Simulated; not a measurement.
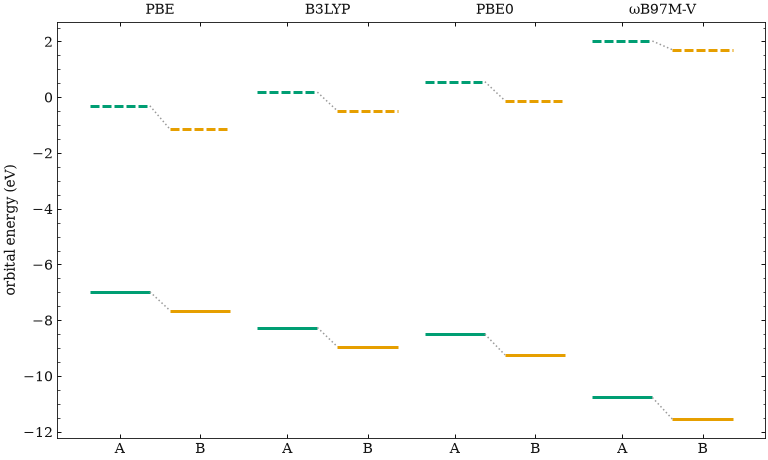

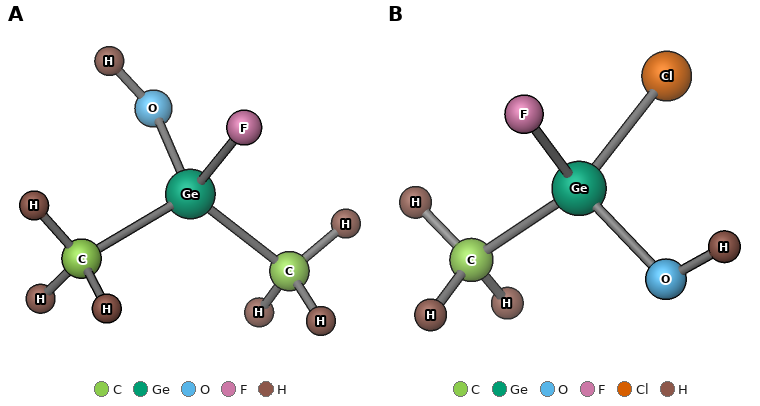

One change: A, C₂H₇FGeO (SMILES [CH3][Ge]([CH3])([OH])[F]), becomes B, CH₄ClFGeO (SMILES [CH3][Ge@]([OH])([F])[Cl]). CH₃ on Ge is replaced by Cl. HOMO (solid) and LUMO (dashed) computed in def2-TZVPP at PBE0-D4/def2-TZVP geometries, both minima by their frequencies, gas phase. Empty levels above zero depend strongly on the basis.

> What does the change do to HOMO and LUMO?

PBE: the HOMO falls by 0.67 eV, the LUMO falls by 0.84 eV, and the separation goes from 6.67 to 6.50 eV. B3LYP: the HOMO falls by 0.69 eV, the LUMO falls by 0.67 eV, and the separation goes from 8.44 to 8.46 eV. PBE0: the HOMO falls by 0.74 eV, the LUMO falls by 0.68 eV, and the separation goes from 9.06 to 9.12 eV. ωB97M-V: the HOMO falls by 0.78 eV, the LUMO falls by 0.31 eV, and the separation goes from 12.79 to 13.25 eV.

> Do the functionals agree on the effect?

They agree on the direction for both levels; the HOMO shift lies between −0.78 and −0.67 eV and the LUMO shift between −0.84 and −0.31 eV, while the separations themselves differ by up to 6.7 eV between functionals.
